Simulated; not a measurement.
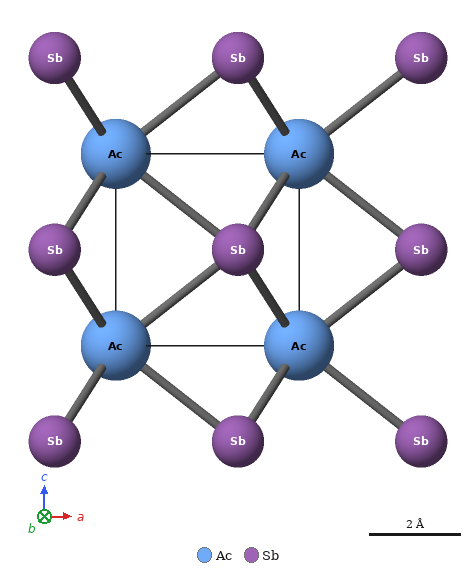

Starting structure of crystalline AcSb (built on the WC type) (coarse preliminary run). The picture is a ball-and-stick view of the cell of the calculation, seen along the b axis.

Case: volume 40.773 Å^3/atom.

Level of theory: DFT PBE, scalar-relativistic, plane waves, PAW.

Input
```yaml
crystal:
  lattice:
    - [4.7013855387, -1.0e-10, 0.0]
    - [-2.3506927692, 4.0715193095, 0.0]
    - [0.0, 0.0, 4.2600921087]
  atoms:
    - { symbol: Ac, position: [0.0, 0.0, 0.0] }
    - { symbol: Sb, position: [0.6666666667, 0.3333333333, 0.5] }
basis:
  ecutwfc: 600
  ecutrho_ratio: 5
kpoints:
  mp_grid: { grid: [6, 6, 4] }
hamiltonian:
  xc: pbe
scf:
  occupations: { method: gaussian, width: 0.05 }
output:
  forces: true
  stress: true
  eigenvalues: true
relax:
  f_tol: 0.01
  max_steps: 40
  cell: { stress_tol: 0.1, fix: [volume] }
```

**Predict the outcome.**

After 2 accepted moves (3 points after the start) the energy has fallen by 1.3 meV per cell of the calculation. All forces vanish by symmetry, so only the cell relaxes. The pressure goes from −1.08 to −1.10 GPa. The SCF was repeated once at an unchanged geometry on a basis and grid sized afresh for the cell, which shifted the energy by less than 0.05 meV per cell of the calculation at most. The atoms keep their places relative to the cell (all moves are under 0.005 Å). The drawn cell changes at constant volume: a = b 4.701 → 4.680 Å (−0.5 %), c 4.260 → 4.299 Å (+0.9 %). The space group stays P-6m2 (No. 187).

The structure at the end:

```
CELL_PARAMETERS angstrom
4.67994 0.00000 0.00000
-2.33997 4.05295 0.00000
0.00000 0.00000 4.29922
ATOMIC_POSITIONS crystal
Ac 0.00000 0.00000 0.00000
Sb 0.66667 0.33333 0.50000
```

After the run, drawn alike:

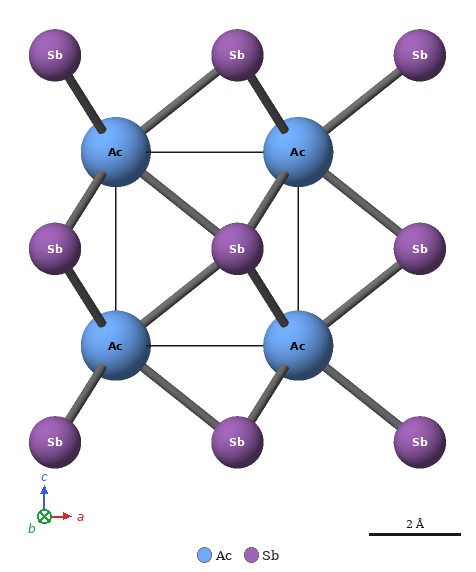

Time and hardware: the PBE fixed-volume relaxation behind this (2 atoms in its input) took 54 s of wall time on 2 threads (processor not recorded). The program was a development build.
